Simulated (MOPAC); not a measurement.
**Geometry relaxation, with input and output: MoOF$_{5}$ (charge −2)**

MoOF$_{5}$, charge −2, multiplicity 2, computed with PM6, unrestricted, COSMO solvent toluene (MOPAC 23.2.5).

The geometry comes from this level: GFN2-xTB.

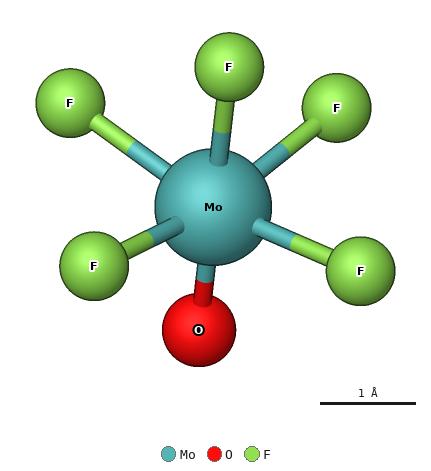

**Figure 1.** The input geometry (ball-and-stick view, seen at a tilt). Sticks mark near contacts. Bond lengths as drawn: F–Mo 1.86 to 2.02 Å and Mo–O 1.63 Å.

**Key numbers**

| quantity | value |
| --- | --- |
| outcome | converged |
| total energy | −104.775287 hartree |
| dispersion energy | 0.000000 hartree |
| heat of formation | −496.35 kcal/mol |
| basis functions | 33 |
| largest force | 0.059 eV/Å |
| ⟨S²⟩ | 0.756 |
| hardware | 1 thread of Arm Neoverse N1, 90 GiB of memory available, shared host |
| wall time | 3.3 s |
| peak memory | 0.08 GiB |

**Remarks**

Settings chosen away from the usual ones: ase_opt; cycles; fmax; gnorm; opt; relscf_ase. These settings are looser than, or depart from, a standard set-up, so the numbers are not reference values for this system. MOPAC's energies along a path are heats of formation.

**Input (job.py)**
```python
from ase.calculators.mopac import MOPAC
from ase.optimize import BFGSLineSearch
from ase import Atoms

mol = Atoms(
    ['Mo', 'O', 'F', 'F', 'F', 'F', 'F'],
    positions=[
        [-0.001920, -0.000620, 0.183550],
        [-0.016170, -0.008380, 1.814150],
        [0.013780, 0.007400, -1.673410],
        [1.998140, 0.005020, -0.063120],
        [-1.998170, -0.004910, -0.099100],
        [-0.003950, 1.998820, -0.071850],
        [0.008300, -1.997330, -0.090220],
    ],
)
calc = MOPAC(label="job", method="PM6", task="1SCF GRADIENTS EPS=2.37 AUX(PRECISION=6) THREADS=1 UHF DOUBLET", charge=-2, relscf=0.01)
mol.calc = calc
opt = BFGSLineSearch(mol, trajectory="opt.traj")
done = opt.run(fmax=0.1, steps=60)
print("converged:", done)
epot = mol.get_potential_energy()
print(f"heat of formation: {epot:.6f} eV")
print("forces (eV/A):")
for sym, f in zip(mol.get_chemical_symbols(), mol.get_forces()):
    print(f"{sym:2s} {f[0]:10.5f} {f[1]:10.5f} {f[2]:10.5f}")
print("final positions (A):")
for atom in mol:
    print(f"{atom.symbol:2s} {atom.x:11.6f} {atom.y:11.6f} {atom.z:11.6f}")
```

Launch command:
```bash
export ASE_MOPAC_COMMAND="mopac PREFIX.mop > /dev/null 2>&1"
python job.py
```

**The program's output**
```
Step[ FC]     Time          Energy          fmax
BFGSLineSearch:    0[  0] 18:13:04      -20.724436       1.9385
BFGSLineSearch:    1[  2] 18:13:04      -21.173354       2.5108
BFGSLineSearch:    2[  4] 18:13:04      -21.288581       0.3794
BFGSLineSearch:    3[  5] 18:13:04      -21.298482       0.2277
BFGSLineSearch:    4[  8] 18:13:05      -21.336293       1.7865
BFGSLineSearch:    5[ 10] 18:13:05      -21.376772       2.4921
BFGSLineSearch:    6[ 11] 18:13:05      -21.446621       1.7997
BFGSLineSearch:    7[ 13] 18:13:05      -21.499028       0.9448
BFGSLineSearch:    8[ 15] 18:13:05      -21.523052       0.1280
BFGSLineSearch:    9[ 16] 18:13:05      -21.523871       0.0585
converged: True
heat of formation: -21.523871 eV
forces (eV/A):
Mo   -0.04466    0.03395    0.01663
O     0.00225   -0.00068   -0.01027
F     0.00314   -0.00076    0.01928
F     0.02102    0.00329   -0.00766
F     0.01279   -0.00803   -0.00478
F     0.00990   -0.01214   -0.00494
F    -0.00444   -0.01564   -0.00826
final positions (A):
Mo   -0.000581   -0.001631    0.180479
O    -0.018015   -0.011712    1.848196
F     0.014308    0.010165   -1.813942
F     1.896527   -0.319897   -0.038394
F    -1.895622    0.322058   -0.066369
F    -0.331954    1.894554   -0.048948
F     0.335346   -1.893537   -0.061022
```

**Trajectory as extended XYZ (Å, eV, eV/Å), 10 frames, from step=0 to step=9**
```
7
Properties=species:S:1:pos:R:3:forces:R:3 step=0 energy=-20.72444
Mo   -0.0019   -0.0006    0.1835    0.0026   0.0016  -0.2492
O    -0.0162   -0.0084    1.8141   -0.0131  -0.0052   1.3509
F     0.0138    0.0074   -1.6734    0.0153   0.0086  -1.9384
F     1.9981    0.0050   -0.0631   -1.3960  -0.5104   0.1953
F    -1.9982   -0.0049   -0.0991    1.3983   0.5103   0.2248
F    -0.0040    1.9988   -0.0718   -0.5073  -1.3959   0.1983
F     0.0083   -1.9973   -0.0902    0.5002   1.3911   0.2184
7
Properties=species:S:1:pos:R:3:forces:R:3 step=1 energy=-21.17335
Mo   -0.0018   -0.0005    0.1682   -0.0269  -0.0084   2.5106
O    -0.0170   -0.0087    1.8975    0.0207   0.0113  -2.4322
F     0.0147    0.0079   -1.7929    0.0013   0.0013  -0.2114
F     1.9121   -0.0265   -0.0511   -0.5323  -0.1748   0.0273
F    -1.9119    0.0266   -0.0852    0.5396   0.1745   0.0404
F    -0.0352    1.9127   -0.0596   -0.1724  -0.5382   0.0287
F     0.0391   -1.9115   -0.0768    0.1700   0.5342   0.0365
7
Properties=species:S:1:pos:R:3:forces:R:3 step=2 energy=-21.28858
Mo   -0.0022   -0.0006    0.2056   -0.0048   0.0037   0.0705
O    -0.0168   -0.0086    1.8779    0.0043  -0.0027  -0.3794
F     0.0150    0.0081   -1.8257   -0.0024  -0.0002   0.2438
F     1.8822   -0.0370   -0.0477   -0.0082  -0.1396   0.0153
F    -1.8820    0.0371   -0.0812    0.0102   0.1390   0.0183
F    -0.0457    1.8828   -0.0562   -0.1400  -0.0127   0.0141
F     0.0495   -1.8818   -0.0729    0.1409   0.0125   0.0174
7
Properties=species:S:1:pos:R:3:forces:R:3 step=3 energy=-21.29848
Mo   -0.0025   -0.0002    0.1949    0.0132  -0.0146   0.1091
O    -0.0166   -0.0090    1.8599   -0.0023   0.0014   0.0434
F     0.0148    0.0081   -1.8060    0.0000   0.0013  -0.0775
F     1.8798   -0.0523   -0.0455    0.1351  -0.1721  -0.0183
F    -1.8794    0.0524   -0.0787   -0.1465   0.1723  -0.0181
F    -0.0611    1.8800   -0.0541   -0.1738   0.1458  -0.0204
F     0.0649   -1.8789   -0.0705    0.1742  -0.1341  -0.0182
7
Properties=species:S:1:pos:R:3:forces:R:3 step=4 energy=-21.33629
Mo   -0.0005   -0.0021    0.1860   -0.0671   0.0833  -1.0605
O    -0.0163   -0.0099    1.8145   -0.0145  -0.0108   1.7864
F     0.0141    0.0084   -1.7647    0.0066   0.0033  -0.7014
F     1.9000   -0.1407   -0.0425    0.0648  -0.2940  -0.0100
F    -1.9017    0.1405   -0.0746   -0.0007   0.2866   0.0002
F    -0.1499    1.9013   -0.0520   -0.2860   0.0024  -0.0051
F     0.1541   -1.8976   -0.0666    0.2968  -0.0709  -0.0096
7
Properties=species:S:1:pos:R:3:forces:R:3 step=5 energy=-21.37677
Mo   -0.0037    0.0014    0.1751    0.1019  -0.0777  -1.3239
O    -0.0160   -0.0111    1.7910   -0.0311  -0.0069   2.4919
F     0.0138    0.0088   -1.7438    0.0091   0.0093  -1.1500
F     1.9125   -0.2308   -0.0397   -0.0980  -0.2166  -0.0035
F    -1.9117    0.2301   -0.0700    0.0338   0.2344  -0.0035
F    -0.2400    1.9105   -0.0497   -0.2346  -0.0298  -0.0086
F     0.2452   -1.9088   -0.0630    0.2190   0.0873  -0.0024
7
Properties=species:S:1:pos:R:3:forces:R:3 step=6 energy=-21.44662
Mo    0.0088   -0.0104    0.1701   -0.5399   0.5448  -1.0140
O    -0.0170   -0.0124    1.7987    0.0069  -0.0346   1.7993
F     0.0136    0.0099   -1.7619    0.0147  -0.0021  -0.8389
F     1.9088   -0.3447   -0.0361    0.0817   0.0506  -0.0016
F    -1.9177    0.3460   -0.0651    0.3574  -0.1240   0.0337
F    -0.3565    1.9157   -0.0477    0.1267  -0.3435   0.0290
F     0.3601   -1.9041   -0.0581   -0.0476  -0.0912  -0.0075
7
Properties=species:S:1:pos:R:3:forces:R:3 step=7 energy=-21.49903
Mo   -0.0126    0.0106    0.1751    0.6069  -0.5992  -0.4065
O    -0.0164   -0.0136    1.8273   -0.0475   0.0418   0.6547
F     0.0141    0.0099   -1.7942   -0.0074   0.0112  -0.2755
F     1.9096   -0.3443   -0.0370   -0.2999   0.1515   0.0218
F    -1.9013    0.3429   -0.0645   -0.1421  -0.0397  -0.0087
F    -0.3533    1.8999   -0.0474    0.0416   0.1438  -0.0071
F     0.3599   -1.9053   -0.0592   -0.1516   0.2907   0.0213
7
Properties=species:S:1:pos:R:3:forces:R:3 step=8 energy=-21.52305
Mo   -0.0017   -0.0006    0.1777    0.0153  -0.0146   0.1262
O    -0.0177   -0.0120    1.8463   -0.0023   0.0041  -0.0346
F     0.0141    0.0100   -1.8108    0.0027   0.0012  -0.0457
F     1.8990   -0.3075   -0.0379   -0.0339  -0.0425  -0.0115
F    -1.8976    0.3088   -0.0662    0.0233   0.0497  -0.0108
F    -0.3189    1.8967   -0.0484   -0.0479  -0.0258  -0.0117
F     0.3228   -1.8955   -0.0606    0.0428   0.0279  -0.0119
7
Properties=species:S:1:pos:R:3:forces:R:3 step=9 energy=-21.52387
Mo   -0.0006   -0.0016    0.1805   -0.0447   0.0339   0.0166
O    -0.0180   -0.0117    1.8482    0.0023  -0.0007  -0.0103
F     0.0143    0.0102   -1.8139    0.0031  -0.0008   0.0193
F     1.8965   -0.3199   -0.0384    0.0210   0.0033  -0.0077
F    -1.8956    0.3221   -0.0664    0.0128  -0.0080  -0.0048
F    -0.3320    1.8946   -0.0489    0.0099  -0.0121  -0.0049
F     0.3353   -1.8935   -0.0610   -0.0044  -0.0156  -0.0083
```

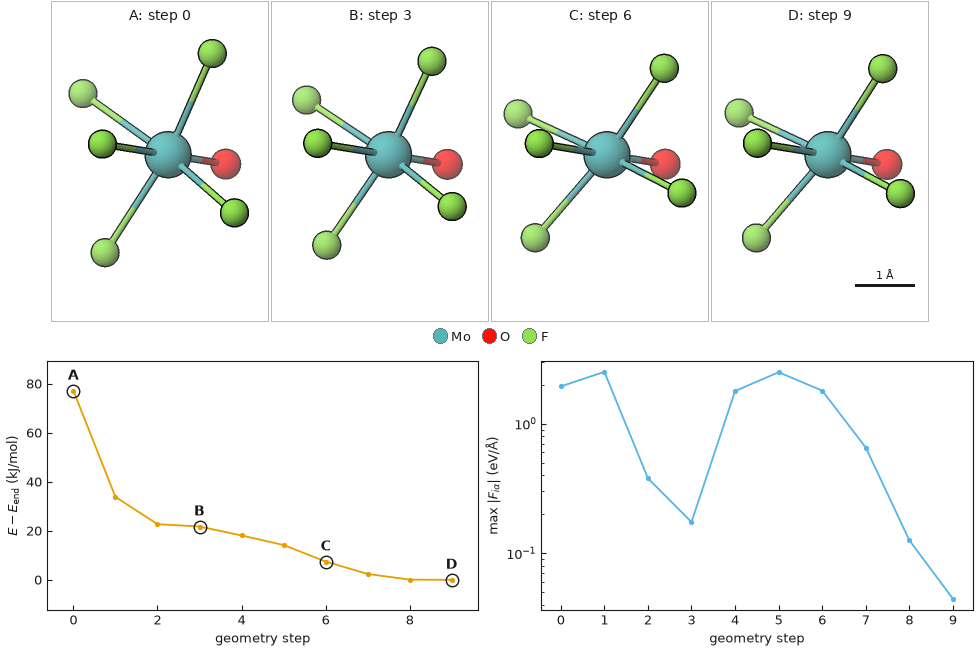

**Figure 2.** Frames of the relaxation (ball-and-stick view, seen at a tilt) above the curves, on which the letters mark them (steps are counted from 0).

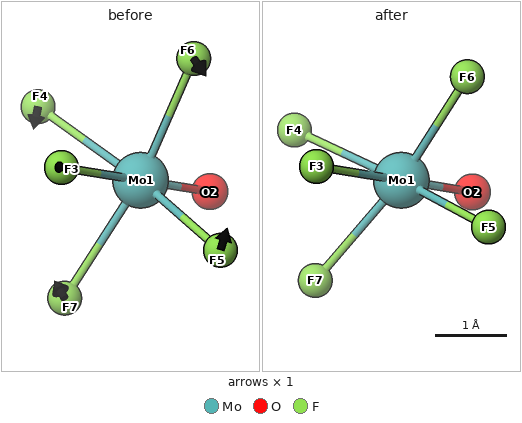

**Figure 3.** Before (left) and after (right) the relaxation, at one scale (ball-and-stick view, seen at a tilt). The black arrows give the displacements, at true length. The largest moves after the best rigid fit, 0.35 Å, are those of F4, F5, F6 and F7. By element the largest moves are F 0.35 Å, O 0.03 Å. Mo stays in place. Distances before and after: Mo1–F3 1.857 → 1.995 Å, Mo1–F4 2.015 → 1.936 Å, Mo1–O2 1.631 → 1.668 Å. Among the angles that change: F4–Mo1–F6 89.0° → 108.4°, F4–Mo1–F7 88.9° → 69.8°. Over 9 geometry steps the energy falls by 77.1 kJ/mol. The largest force component goes from 1.9 to 0.045 eV/Å. (Atoms are counted from 1 in the order of the input.)
